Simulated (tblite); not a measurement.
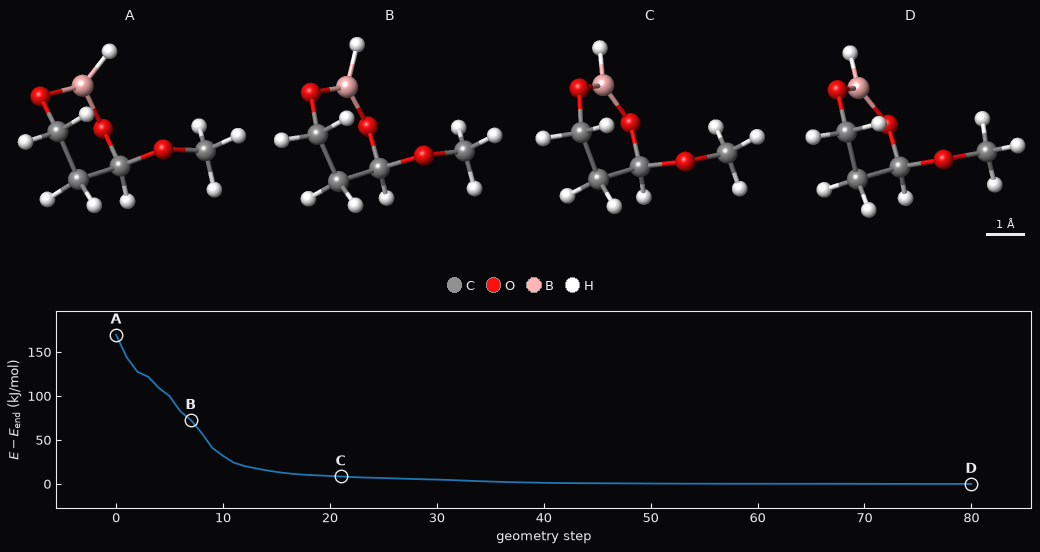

Frames of a relaxation of C₄H₉BO₃, marked on the history of the run. A ball-and-stick model, seen at a tilt.

The calculation used tblite 0.8.0, GFN2-xTB geometry optimisation, gas phase. 

What happens along the run?

An H atom moves most after the best rigid fit: 1.43 Å. Largest moves by element: H 1.43 Å, O 0.55 Å, C 0.26 Å, B 0.14 Å. Near-neighbour distances that change, for instance: B–O 1.479 → 1.343 Å, B–O 1.475 → 1.362 Å, C–H 1.122 → 1.088 Å, C–O 1.429 → 1.406 Å. Among the angles between lasting bonds that change: C–O–B 107.4° → 119.7°, C–O–B 109.3° → 119.4°, O–B–O 116.3° → 124.2°. The energy falls by 169.8 kJ/mol in 80 geometry steps. From step 0 to 7: an H atom moves most (0.59 Å), energy −97.2 kJ/mol. From step 7 to 21: an H atom moves most (0.57 Å), energy −64.2 kJ/mol. From step 21 to 80: H atoms move most (0.38 Å), energy −8.51 kJ/mol.

| step | E − E(0), kJ/mol |
| --- | --- |
| 0 | 0.00 |
| 1 | -25.85 |
| 2 | -42.31 |
| 3 | -47.90 |
| 4 | -60.60 |
| 5 | -69.89 |
| 6 | -87.05 |
| 7 | -97.17 |
| 8 | -111.83 |
| 9 | -128.79 |
| 10 | -137.86 |
| 14 | -154.26 |
| 17 | -158.85 |
| 21 | -161.34 |
| 25 | -163.15 |
| 28 | -164.30 |
| 32 | -165.73 |
| 36 | -167.47 |
| 39 | -168.32 |
| 43 | -168.95 |
| 47 | -169.18 |
| 51 | -169.42 |
| 54 | -169.54 |
| 58 | -169.63 |
| 62 | -169.65 |
| 65 | -169.67 |
| 69 | -169.70 |
| 73 | -169.80 |
| 76 | -169.84 |
| 80 | -169.85 |

Run time: the GFN2-xTB geometry optimisation behind this (17 atoms in its input) needed 0.39 s (wall time) on one thread of Arm Neoverse V2, with a peak memory of 0.18 GiB. The host was shared, so the time is rough.
